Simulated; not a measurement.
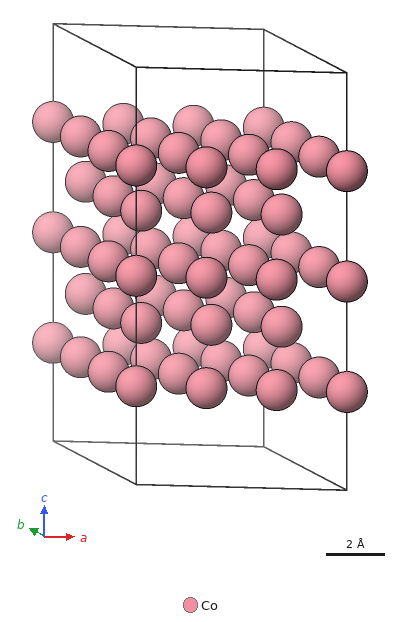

Fig. 1: The structure as given in the input (spheres-only view of the 3 × 3 repeat of the cell, with the vacuum cut short, seen slightly off an axis).

Run report: Co, single-point calculation

- system: Co (slab, 5 atoms in the cell)
- method: DFT, PBEsol, plane waves, PAW

### The input
```yaml
crystal:
  lattice:
    - [2.4563951624, 0.0, 0.0]
    - [-1.2281975812, 2.1273006124, 0.0]
    - [0.0, 0.0, 23.9442]
  atoms:
    - { symbol: Co, position: [0.0, 0.0, 0.3357540088], spin: 1.7 }
    - { symbol: Co, position: [0.3333333333, 0.6666666667, 0.4165529514], spin: 1.7 }
    - { symbol: Co, position: [0.0, 0.0, 0.4999999801], spin: 1.7 }
    - { symbol: Co, position: [0.3333333333, 0.6666666667, 0.5834470421], spin: 1.7 }
    - { symbol: Co, position: [0.0, 0.0, 0.6642460173], spin: 1.7 }
  periodic: [true, true, false]
magnetization:
  spin_polarized: true
kpoints:
  mp_grid: { grid: [19, 19, 1] }
scf:
  occupations: { method: fixed }
  max_iter: 100
hamiltonian:
  xc: pbesol
  pseudopotentials: { kind: paw }
output:
  forces: true
  stress: true
  eigenvalues: true
```

Hardware: 3 threads of Intel Xeon (Sapphire Rapids), 64 GiB of memory available, shared host.

Launch command:
```bash
dft run input.yaml --threads 3 --pin off --max-ram 9216MiB --backend cpu --events-out ev --progress --plain --runs-dir out
```

### What the program printed
```
Error: inconsistent input (scf.occupations.method, magnetization): a σ = 0 step fill (method: fixed, or a smearing width below the step floor) cannot realise an odd electron count (85) without a locked total moment — the per-k integer fill puts the same N_el/2 bands in each spin channel; set magnetization.spin_polarized: true with magnetization.spin_locking.lock_magnetization: hard and an odd magnetization.initial_magnetization (the unpaired electron then fills one channel), or use a smearing method with a finite width, such as fermi_dirac
crystal.periodic: the vector that does not repeat, 0.000° off the slab's normal and 23.944 Å along it as the deck builds it, stands along the normal, 39.531 Å long
```

### Outcome

```csv
quantity,value
outcome,refused by the program
```

### What went wrong

This input holds a deliberate fault: fixed occupations whatever the gap (`scf.occupations`). Fixed occupations are valid only where a gap stays open. The program refused the input: “inconsistent input (scf.occupations.method, magnetization): a σ = 0 step fill (method: fixed, or a smearing width below the step floor) cannot realise an odd electron count (85) without a locked total moment — the per-k integer fill puts the same N_el/2 bands in each spin channel …”

The run behind this (5 atoms in its input) lasted 0.1 s of wall time on 3 threads of Intel Xeon Platinum 8488C (Sapphire Rapids). The machine was shared, and the program was a development build.
